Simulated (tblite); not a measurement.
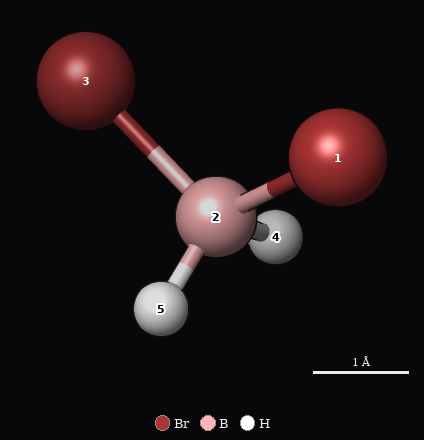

Figure 1. The structure (ball-and-stick view, seen at a tilt; atoms are numbered from 1 in the order of the input).

# Frequency calculation, with input and output: BH₂Br₂ (charge −1)

BH₂Br₂, charge −1, SMILES Br[BH2-]Br, computed with GFN2-xTB, R-SCC (tblite 0.8.0).

The geometry was optimised with GFN2-xTB.

**The input (run.py)**
```python
# GFN2-xTB harmonic vibrations
import json
import numpy as np
from tblite.interface import Calculator
from tblite.interface import symbols_to_numbers
from ase.data import atomic_masses

symbols = list(map(str, np.loadtxt("input.xyz", skiprows=2, usecols=0, dtype=str, ndmin=1)))
numbers = np.array(symbols_to_numbers(symbols))
positions = np.loadtxt("input.xyz", skiprows=2, usecols=(1, 2, 3), ndmin=2) / 0.5291772

calculator = Calculator("GFN2-xTB", numbers, positions, charge=-1, uhf=0)
calculator.set("verbosity", 0)
calculator.set("accuracy", 0.01)
sp = calculator.singlepoint()
h = 0.005  # bohr
n = positions.size
H, D = np.zeros((n, n)), np.zeros((n, 3))
for a in range(n):
    g, d = [], []
    for sign in (1, -1):
        x = positions.ravel().copy()
        x[a] += sign * h
        calculator.update(x.reshape(-1, 3))
        y = calculator.singlepoint()
        g.append(y.get('gradient').ravel())
        d.append(y.get('dipole'))
    H[a], D[a] = (g[0] - g[1]) / (2 * h), (d[0] - d[1]) / (2 * h)
mass = np.repeat(atomic_masses[numbers], 3)
H = (H + H.T) / 2 / np.sqrt(np.outer(mass, mass))
# project out translations and rotations
com = positions - atomic_masses[numbers] @ positions / atomic_masses[numbers].sum()
T = [np.tile(v, len(numbers)) for v in np.eye(3)] + [np.cross(com, v).ravel() for v in np.eye(3)]
U, sv, _ = np.linalg.svd((np.array(T) * np.sqrt(mass)).T)
Q = U[:, (sv > 1e-3 * sv.max()).sum():]
w, V = np.linalg.eigh(Q.T @ H @ Q)
freq = np.sign(w) * np.sqrt(np.abs(w)) * 5140.487
inten = (((Q @ V).T / np.sqrt(mass)) @ D) ** 2
inten = inten.sum(axis=1) * 974.88
print(f"E = {sp.get('energy'):.8f} Eh, max gradient {np.abs(sp.get('gradient')).max():.2e} Eh/bohr")
print("mode   frequency/cm^-1   IR/(km/mol)")
for i, (v, s) in enumerate(zip(freq, inten), 1):
    print(f"{i:4d} {v:14.2f} {s:14.3f}")
zpe = freq[freq > 0].sum() / 2 / 219474.63
print(f"imaginary modes: {(freq < -10).sum()}, zero-point energy {zpe:.6f} Eh = {zpe * 627.5095:.4f} kcal/mol")
out = {k: np.asarray(sp.get(k)).tolist() for k in ("energy", "gradient", "charges", "dipole", "orbital-energies", "orbital-occupations")}
out.update(symbols=symbols, positions=(positions * 0.529177210903).tolist(), frequencies=freq.tolist(), intensities=inten.tolist(), zpe=zpe)
json.dump(out, open("results.json", "w"))
```

**File input.xyz**
```
5
start geometry
Br    -1.618418    -0.257029     0.992581
B      0.005255     0.130420    -0.145419
Br     1.566902    -1.016324     0.427255
H     -0.261400    -0.139125    -1.284771
H      0.307661     1.282068     0.010354
```

Hardware: 1 thread of Intel Xeon @ 2.50GHz (Skylake/Cascade Lake), 189 GiB of memory available, shared host.

Run as:
```bash
python run.py
```

**What the program printed**
```
E = -10.77056998 Eh, max gradient 2.63e-05 Eh/bohr
mode   frequency/cm^-1   IR/(km/mol)
   1         136.15          2.821
   2         464.21          0.150
   3         493.15          0.965
   4         785.76         38.773
   5        1023.53          0.000
   6        1109.77        517.136
   7        1233.35        155.605
   8        2359.29        183.127
   9        2387.66        125.504
imaginary modes: 0, zero-point energy 0.022765 Eh = 14.2855 kcal/mol
```

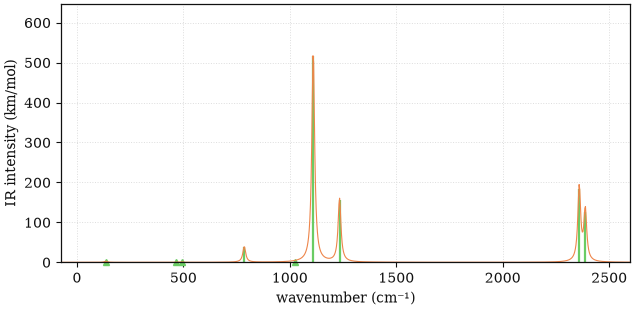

Figure 2. Harmonic infrared spectrum, unscaled: sticks (degenerate modes added up, dark ones marked on the axis) with a Lorentzian envelope of 16 cm⁻¹ full width, scaled to the tallest stick. 9 modes from 136 to 2388 cm⁻¹, none imaginary. The strongest line is at 1110 cm⁻¹ (517 km/mol). All modes, in cm⁻¹ (km/mol): 136 (2.8), 464 (0.1), 493 (1.0), 786 (39), 1024 (0.0), 1110 (517), 1233 (156), 2359 (183), 2388 (126).

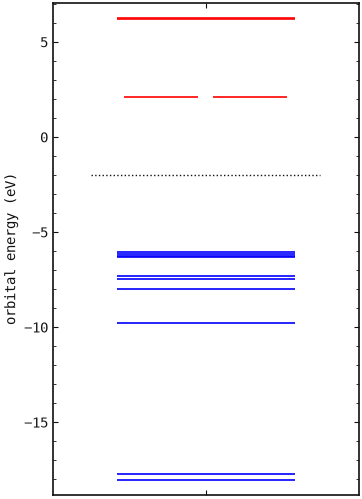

Figure 3. Orbital energies near the frontier; the dotted line parts filled from empty levels, and levels within 0.02 eV of each other stand side by side. Highest filled −6.04 eV, lowest empty 2.08 eV, 8.12 eV apart.

**Key numbers**

```csv
quantity,value
outcome,converged
total energy,−10.770570 hartree
basis functions,24
largest force,0.002 eV/Å
HOMO,−6.04 eV
LUMO,2.08 eV
zero-point energy,0.022765 hartree
"wavenumbers, lowest and highest",136 and 2388 cm⁻¹
peak memory,0.067 GiB
```

Cost: the tblite run behind this (5 atoms in its input) took 0.48 s of wall time on one thread of Intel Xeon at 2.5 GHz (Skylake/Cascade Lake). The machine was shared with other jobs, which can slow a run.
